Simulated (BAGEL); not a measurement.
**HF/6-31G(d) (density fitting with qzvpp-jkfit, spherical functions) run of CH4F2Ge (SMILES F[CH2][GeH2][F])**

What is the energy change on altering one bond length of CH4F2Ge at HF/6-31G* (density fitting with qzvpp-jkfit, spherical functions)? 

The calculation is run with BAGEL 1.2.2.

## Step 1: The system as given

CH4F2Ge: 8 atoms, total charge 0, spin state singlet. As SMILES, `F[CH2][GeH2][F]`. Geometry: a GFN2-xTB relaxation, a rough one for these elements and not checked as a minimum. This is one conformer, not always the lowest.

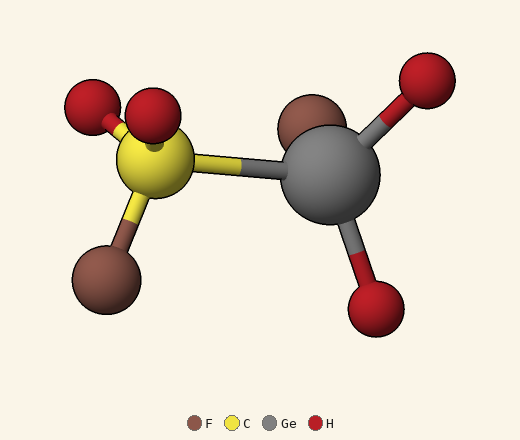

The structure, seen from a chosen angle (fluorine brown, carbon yellow, germanium grey, hydrogen red).

## Step 2: The energy at HF/6-31G(d) (density fitting with qzvpp-jkfit, spherical functions)

File input.json:

```json
{ "bagel" : [

{
  "title" : "molecule",
  "basis" : "6-31gs.json",
  "df_basis" : "qzvpp-jkfit",
  "angstrom" : "true",
  "geometry" : [
    { "atom" : "F", "xyz" : [      -1.506390,       1.247670,       0.108630 ] },
    { "atom" : "C", "xyz" : [      -0.162690,       1.040910,      -0.102120 ] },
    { "atom" : "Ge", "xyz" : [       0.223870,      -0.887940,       0.245570 ] },
    { "atom" : "F", "xyz" : [       0.418160,      -1.574310,      -1.349680 ] },
    { "atom" : "H", "xyz" : [       0.372460,       1.721220,       0.562600 ] },
    { "atom" : "H", "xyz" : [       0.047660,       1.304340,      -1.141870 ] },
    { "atom" : "H", "xyz" : [       1.551580,      -1.206050,       0.878900 ] },
    { "atom" : "H", "xyz" : [      -0.944650,      -1.645850,       0.797990 ] }
  ]
},

{ "title" : "hf" },

{ "title" : "print", "file" : "orbitals.molden", "orbitals" : "true" }

]}
```

The basis set 6-31G* is read from a file made from the Basis Set Exchange's data (not shown).

The run is started by

```
$ BAGEL_NUM_THREADS=1 BAGEL input.json > input.out
```

The program printed:

```text
* using 1 threads per process

  ===============================================================
  ===============================================================

  *** Geometry ***

  { "atom" : "F", "xyz" : [     -2.846665,      2.357755,      0.205281 ] },
  { "atom" : "C", "xyz" : [     -0.307440,      1.967035,     -0.192979 ] },
  { "atom" : "Ge", "xyz" : [      0.423053,     -1.677963,      0.464060 ] },
  { "atom" : "F", "xyz" : [      0.790208,     -2.975015,     -2.550526 ] },
  { "atom" : "H", "xyz" : [      0.703847,      3.252634,      1.063160 ] },
  { "atom" : "H", "xyz" : [      0.090064,      2.464845,     -2.157822 ] },
  { "atom" : "H", "xyz" : [      2.932061,     -2.279104,      1.660880 ] },
  { "atom" : "H", "xyz" : [     -1.785130,     -3.110206,      1.507983 ] },

  Number of auxiliary basis functions:      567

  Since a DF basis is specified, we compute 2- and 3-index integrals:
    o Being stored without compression. Storage requirement is 0.031 GB

  Number of basis functions:       82
  Number of electrons      :       60

    * METHOD: MOLECULE                             0.30

  *** RHF ***

  === Nuclear Repulsion ===
   294.1856670841

      * DIIS with orbital gradients will be used.

  === RHF iteration (6-31gs.json) ===
      0      -2313.93472599          0.01934759           0.09
      1      -2314.06837955          0.01280759           0.08
      2      -2314.14754913          0.00128602           0.08
      3      -2314.14875876          0.00036452           0.08
      4      -2314.14882910          0.00008311           0.08
      5      -2314.14883512          0.00003005           0.08
      6      -2314.14883573          0.00001212           0.08
      7      -2314.14883589          0.00000193           0.08
      8      -2314.14883589          0.00000047           0.08
      9      -2314.14883589          0.00000020           0.08
     10      -2314.14883589          0.00000004           0.08
     11      -2314.14883589          0.00000001           0.08
     12      -2314.14883589          0.00000001           0.08
    * SCF iteration converged.

    * Permanent dipole moment:
           (   -0.568877,    -0.412513,    -0.834481) a.u.

    * METHOD: HF                                   1.31

    * METHOD: PRINT                                0.01

  ===============================================================
```

It took 1.8 s on 1 thread of Arm Neoverse V2, shared host; peak memory 0.14 GiB.

## Step 3: The distorted shape at the same level

File hf.json:

```json
{ "bagel": [

{
  "title": "molecule",
  "basis": "6-31gs.json",
  "df_basis": "qzvpp-jkfit",
  "angstrom": true,
  "geometry": [
    { "atom": "F", "xyz": [      -1.569487,       1.168652,       0.420513 ] },
    { "atom": "C", "xyz": [      -0.225787,       0.961892,       0.209763 ] },
    { "atom": "Ge", "xyz": [       0.160773,      -0.966958,       0.557453 ] },
    { "atom": "F", "xyz": [       0.355063,      -1.653328,      -1.037797 ] },
    { "atom": "H", "xyz": [       0.309363,       1.642202,       0.874483 ] },
    { "atom": "H", "xyz": [       0.047660,       1.304340,      -1.141870 ] },
    { "atom": "H", "xyz": [       1.488483,      -1.285068,       1.190783 ] },
    { "atom": "H", "xyz": [      -1.007747,      -1.724868,       1.109873 ] }
  ]
},

{ "title": "hf" },

{ "title": "print", "file": "orbitals.molden", "orbitals": true }

]}
```

The basis set 6-31G* is read from a file made from the Basis Set Exchange's data (not shown).

The run is started by

```
$ BAGEL_NUM_THREADS=1 BAGEL hf.json > hf.out
```

The program printed:

```text
* using 1 threads per process

  ===============================================================
  ===============================================================

  *** Geometry ***

  { "atom" : "F", "xyz" : [     -2.965901,      2.208432,      0.794654 ] },
  { "atom" : "C", "xyz" : [     -0.426676,      1.817712,      0.396395 ] },
  { "atom" : "Ge", "xyz" : [      0.303817,     -1.827286,      1.053433 ] },
  { "atom" : "F", "xyz" : [      0.670972,     -3.124337,     -1.961152 ] },
  { "atom" : "H", "xyz" : [      0.584611,      3.103312,      1.652533 ] },
  { "atom" : "H", "xyz" : [      0.090064,      2.464845,     -2.157822 ] },
  { "atom" : "H", "xyz" : [      2.812825,     -2.428427,      2.250254 ] },
  { "atom" : "H", "xyz" : [     -1.904366,     -3.259528,      2.097356 ] },

  Number of auxiliary basis functions:      567

  Since a DF basis is specified, we compute 2- and 3-index integrals:
    o Being stored without compression. Storage requirement is 0.031 GB

  Number of basis functions:       82
  Number of electrons      :       60

    * METHOD: MOLECULE                             0.30

  *** RHF ***

  === Nuclear Repulsion ===
   292.6022564005

      * DIIS with orbital gradients will be used.

  === RHF iteration (6-31gs.json) ===
      0      -2313.88623022          0.01951271           0.09
      1      -2314.02058459          0.01311726           0.08
      2      -2314.10347186          0.00131451           0.08
      3      -2314.10485391          0.00038152           0.08
      4      -2314.10493508          0.00009456           0.08
      5      -2314.10494440          0.00003093           0.08
      6      -2314.10494516          0.00001443           0.08
      7      -2314.10494533          0.00000199           0.08
      8      -2314.10494534          0.00000040           0.08
      9      -2314.10494534          0.00000018           0.08
     10      -2314.10494534          0.00000005           0.08
     11      -2314.10494534          0.00000001           0.08
     12      -2314.10494534          0.00000000           0.08
    * SCF iteration converged.

    * Permanent dipole moment:
           (   -0.538724,    -0.363631,    -0.950413) a.u.

    * METHOD: HF                                   1.31

    * METHOD: PRINT                                0.01

  ===============================================================
```

Run time: 1.8 s. Hardware: 1 thread of Arm Neoverse V2, shared host; peak memory 0.14 GiB.

## Step 4: Outcome

Level: HF/6-31G* (density fitting with qzvpp-jkfit, spherical functions).

| quantity | value |
| --- | --- |
| first shape: total energy | -2314.14884 Eh |
| first shape: dipole moment | 2.77 D |
| first shape: HOMO energy | -12.15 eV |
| first shape: LUMO energy | 3.04 eV |
| first shape: HOMO–LUMO gap | 15.19 eV |
| distorted shape: total energy | -2314.10495 Eh |
| distorted shape: dipole moment | 2.93 D |
| distorted shape: HOMO energy | -11.96 eV |
| distorted shape: LUMO energy | 2.80 eV |
| distorted shape: HOMO–LUMO gap | 14.76 eV |
| energy change with the C2–H6 bond stretched from 1.093 to 1.421 Å | 1.194 eV |

What this shows: With the C2–H6 bond stretched from 1.093 to 1.421 Å the energy rises by 1.19 eV (28 kcal/mol). The first shape isn't relaxed at this level, so the change isn't measured from a minimum.
